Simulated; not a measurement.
**Single-point calculation, with input and output: Pb$_{4}$As**

Pb$_{4}$As (P6/mmm, 5 atoms in the cell), computed with DFT, PBE, plane waves, PAW, no spin polarisation.

The structure was made by a generator, so it may or may not be a known phase.

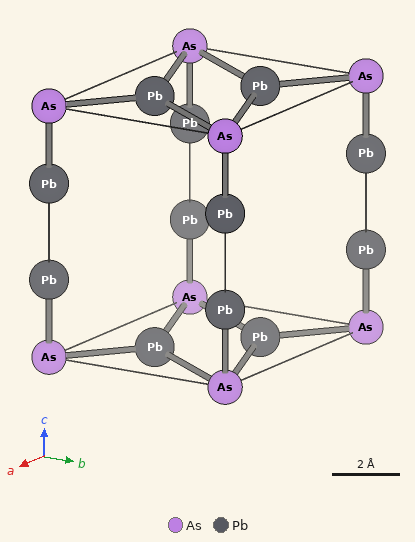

The structure as given in the input (ball-and-stick view of the cell of the calculation, seen at an oblique angle).

Input
```yaml
crystal:
  lattice:
    - [5.587059406, 0.0, 0.0]
    - [-2.793529703, 4.8385353781, 0.0]
    - [0.0, 0.0, 8.6524669022]
  atoms:
    - { symbol: As, position: [0.0, 0.0, 0.0] }
    - { symbol: Pb, position: [0.3333333333, 0.6666666667, 0.0] }
    - { symbol: Pb, position: [0.6666666667, 0.3333333333, 0.0] }
    - { symbol: Pb, position: [0.0, 0.0, 0.3085704096] }
    - { symbol: Pb, position: [0.0, 0.0, 0.6914295904] }
basis:
  ecutwfc: "600 eV"
kpoints:
  mp_grid: { grid: [12, 12, 4] }
hamiltonian:
  xc: pbe
scf:
  occupations: { method: gaussian, width: 0.1 }
output:
  forces: true
  eigenvalues: true
  stress: true
```

Hardware: 1 thread of Arm Neoverse V2, 24 GiB of memory available, shared host.

Launched with:
```bash
dft run input.yaml --threads 1 --pin off --max-ram 2560MiB --backend cpu --events-out ev --progress --plain --runs-dir out
```

What the program printed
```
Engine: dft, aarch64-unknown-linux-gnu
Pseudopotentials: kind: paw
Pseudopotential: As, paw, valence charge 15, recommended cutoff 420 eV (normal), As.paw
Pseudopotential: Pb, paw, valence charge 14, recommended cutoff 420 eV (normal), Pb.paw
Functional definition: PBE
  parameter kappa = 0.804
  parameter beta = 0.06672455060314922
  exchange = pbe_x(kappa = kappa, mu = beta*pi^2/3)
  correlation = pbe_c(beta = beta)
Crystal: 5 atoms, lattice volume = 233.904 Å³
Basis set: ecut = 600 eV, 7835 PW (Γ), exchange–correlation on 90×90×144 points (8 copies of the dense FFT grid, shifted against one another)
Bands: 43, of which v1, the nominal top of the filled ones, is band 36 counted from 1 (35 counted from 0)
Symmetry: 24 space group operations
Space group: P6/mmm (ITA 191), of the structure as read, at distance tolerance 6.2e-5 Å
k-points: 57 of 576
Non-local potential: As, projectors of the file, l = 0: 2, l = 1: 2, l = 2: 3, l = 3: 1
Non-local potential: Pb, projectors of the file, l = 0: 2, l = 1: 2, l = 2: 2, l = 3: 2
PAW form: soft (Blöchl's): semilocal exchange-correlation on the pseudo side does not see the compensation charge
PAW one-centre angular grid: As, 590 points (default); XC on 64 Gauss nodes
PAW one-centre angular grid: Pb, 590 points (default); XC on 64 Gauss nodes
Initial density: superposition of atomic densities (neutral atoms: chi_scale 0, normalization atom), corrected by the library's trained network
Initial wavefunctions: pseudopotential atomic-orbital guess
Functional: x = pbe(κ = 0.804, μ = 0.2195149727645171), c = pbe(β = 0.06672455060314922)
SCF iter   1: F=—  HF=-52479.165694 eV  |F-HF|=—  |Δ(HF+E_count)|=         —  Δρ=4.64e-3  dr2=4.41e-1  ethr=1.77e-3  ⟨swp⟩=9.2  Hψ=11833  notcnv=0
preconditioner: auto → LDOS  [metal: Δε(μ)=0.005 eV  Ē_g=14.808 eV  σ=0.100 eV  W_gap=0.03  n_scr=36 (ndim 8)  ℏωp=19.0 eV  f_vac=0.210  D(μ)=5.52/eV (n_scr^D=34)  β→1.0]
SCF iter   2: F=—  HF=-52479.113291 eV  |F-HF|=—  |Δ(HF+E_count)|=   5.24e-2  Δρ=3.24e-3  dr2=2.75e-2  ethr=6.21e-4  ⟨swp⟩=3.0  Hψ=5135  notcnv=0  defer=38
SCF iter   3: F=—  HF=-52479.114578 eV  |F-HF|=—  |Δ(HF+E_count)|=   1.29e-3  Δρ=1.61e-3  dr2=1.55e-2  ethr=3.87e-5  ⟨swp⟩=2.3  Hψ=4445  notcnv=0  defer=38
SCF iter   4: F=—  HF=-52479.111716 eV  |F-HF|=—  |Δ(HF+E_count)|=   2.86e-3  Δρ=6.38e-4  dr2=3.84e-3  ethr=2.19e-5  ⟨swp⟩=2.0  Hψ=3909  notcnv=0  defer=38
SCF iter   5: F=—  HF=-52479.111260 eV  |F-HF|=—  |Δ(HF+E_count)|=   4.56e-4  Δρ=1.81e-4  dr2=2.23e-4  ethr=5.41e-6  ⟨swp⟩=2.3  Hψ=4217  notcnv=0  defer=38
SCF iter   6: F=—  HF=-52479.111195 eV  |F-HF|=—  |Δ(HF+E_count)|=   6.57e-5  Δρ=4.80e-5  dr2=1.21e-5  ethr=3.13e-7  ⟨swp⟩=2.0  Hψ=4424  notcnv=0  defer=38
SCF iter   7: F=—  HF=-52479.111183 eV  |F-HF|=—  |Δ(HF+E_count)|=   1.16e-5  Δρ=1.76e-5  dr2=1.14e-6  ethr=1.70e-8  ⟨swp⟩=2.8  Hψ=4340  notcnv=0  defer=38
SCF iter   8: F=—  HF=-52479.111184 eV  |F-HF|=—  |Δ(HF+E_count)|=   8.88e-7  Δρ=6.90e-6  dr2=1.85e-7  ethr=1.60e-9  ⟨swp⟩=2.0  Hψ=3570  notcnv=0  defer=38
SCF iter   9: F=-52479.111184 eV  HF=-52479.111184 eV  |F-HF|=2.74e-9  |Δ(HF+E_count)|=   1.39e-7  Δρ=1.85e-6  dr2=1.71e-8  ethr=1.41e-10  ⟨swp⟩=11.4  Hψ=11406  notcnv=0
SCF 1 converged in 9 iterations: F = -52479.111184 eV  dr2 = 1.71e-8
  greatest PAW one-centre occupation: 0.999 electrons in one spin orbital (limit 2), on the As atom at site 0 (counted from 0), in its partial waves of l = 2
SCF converged after 9 iterations
Free energy (F): -52479.111184 eV
Harris-Foulkes:  -52479.111184 eV  (|F-HF|=2.74e-9)
Internal energy: -52479.088338 eV  (E = F + TS)
E sigma→0 (E₀):  -52479.099761 eV
Entropy (-TS):   -0.022847 eV (-4.569 meV/atom)
Fermi energy:    5.347531 eV
--- Per-component energies (eV) ---
  E_band       = -782.454275
  E_kinetic    = 1252.883068
  E_local      = -10123.895165  (includes V_loc(G=0)·N_el)
  E_nonlocal   = 727.441881
  E_hartree    = 4534.193309
  E_xc         = -958.281914
  E_vxc        = -603.421344  (∫ρ·V_xc dr)
  E_paw        = -43455.584605  (= ΣΔE_a)
  E_vpaw       = -1103.858770  (= ΣTr[D̂ρ^β])
  E_aug_tail   = 0.000009  (compensation charges beyond the density's cutoff)
  E_ewald      = -4455.844921
  E_smearing   = -0.022847  (= −TS)
  E_closure    = -0.000000  (closes the sum)
  Σ components = -52479.111184   (vs F -52479.111184, Δ=0.00e0)
--- Forces (eV/Å), atoms counted from 1 ---
  atom   1  As    -0.00000000     0.00000000     0.00000000
  atom   2  Pb     0.00000000     0.00000000    -0.00000000
  atom   3  Pb     0.00000000    -0.00000000     0.00000000
  atom   4  Pb     0.00000000     0.00000000     0.00881933
  atom   5  Pb     0.00000000    -0.00000000    -0.00881933
  max |Σ_I F_I| component: 5.20e-18 eV/Å
--- Stress (GPa, compression-positive) ---
        0.007618       0.000000      -0.000000
        0.000000       0.007618      -0.000000
       -0.000000      -0.000000      -0.007315
  P = ⅓ Tr σ = 0.0026 GPa (0.026 kbar)
--- Band table (eV; the first three rows and the last of 57) ---
  k-point 0: bands = ["-30.6126", "-30.6126", "-30.5933", "-30.5843", "-30.5843", "-12.2904", "-12.1063", "-12.1063", "-12.0614", "-12.0614", "-12.0570", "-12.0559", "-12.0559", "-12.0340", "-12.0340", "-11.9348", "-11.8750", "-11.8750", "-11.8451", "-11.8451", "-11.7391", "-11.7391", "-11.7246", "-11.7246", "-11.7014", "-6.8845", "-3.5322", "-3.3130", "-2.6065", "-0.9005", "2.3895", "2.3895", "3.3628", "3.7848", "3.7848", "5.0568", "5.4023", "6.2356", "6.2356", "6.2805", "6.2805", "7.7069", "8.1159"]
  k-point 1: bands = ["-30.6126", "-30.6126", "-30.5933", "-30.5843", "-30.5843", "-12.2756", "-12.1046", "-12.1046", "-12.0763", "-12.0625", "-12.0625", "-12.0548", "-12.0548", "-12.0359", "-12.0359", "-11.9311", "-11.8750", "-11.8750", "-11.8452", "-11.8452", "-11.7388", "-11.7388", "-11.7248", "-11.7248", "-11.7014", "-6.8780", "-3.8170", "-3.3209", "-2.0690", "-0.9004", "2.3242", "2.4083", "2.4083", "3.7854", "3.7854", "4.8439", "5.6667", "5.6667", "6.9743", "6.9743", "7.0291", "7.6899", "8.4308"]
  k-point 2: bands = ["-30.6126", "-30.6126", "-30.5933", "-30.5843", "-30.5843", "-12.2577", "-12.1027", "-12.1027", "-12.0980", "-12.0634", "-12.0634", "-12.0539", "-12.0539", "-12.0379", "-12.0379", "-11.9281", "-11.8750", "-11.8750", "-11.8452", "-11.8452", "-11.7384", "-11.7384", "-11.7250", "-11.7250", "-11.7014", "-6.8714", "-3.9979", "-3.3221", "-1.5586", "-0.9003", "1.5219", "2.4277", "2.4277", "3.7859", "3.7859", "4.7985", "5.4399", "5.4399", "7.3482", "7.3482", "7.6733", "8.9681", "9.2178"]
  k-point 56: bands = ["-30.6126", "-30.6126", "-30.5933", "-30.5843", "-30.5843", "-12.2575", "-12.1066", "-12.1033", "-12.1033", "-12.0607", "-12.0607", "-12.0536", "-12.0536", "-12.0360", "-12.0360", "-12.0070", "-11.9209", "-11.9209", "-11.8654", "-11.7864", "-11.7864", "-11.7100", "-11.6960", "-11.6960", "-11.5804", "-6.1974", "-3.8679", "-3.5035", "-3.5035", "-1.5826", "1.8351", "3.4637", "3.4637", "3.7622", "3.7622", "4.0988", "6.3693", "6.3693", "6.7476", "6.7476", "8.9793", "8.9793", "9.5321"]
```

Results in brief

```csv
quantity,value
outcome,converged
space group (tolerance 0.01 Å),P6/mmm (191)
electrons treated,71
free energy,−52479.1112 eV
Fermi energy,5.348 eV
gap on the k-point mesh,none (metallic)
pressure,0.00 GPa
largest force (length of the vector),0.009 eV/Å
wall time,49 s
peak memory,0.95 GiB
```

Notes

Settings chosen away from the usual ones: basis.ecutwfc set to 600 eV (from 420). Spin–orbit coupling is left out, which matters for Pb.
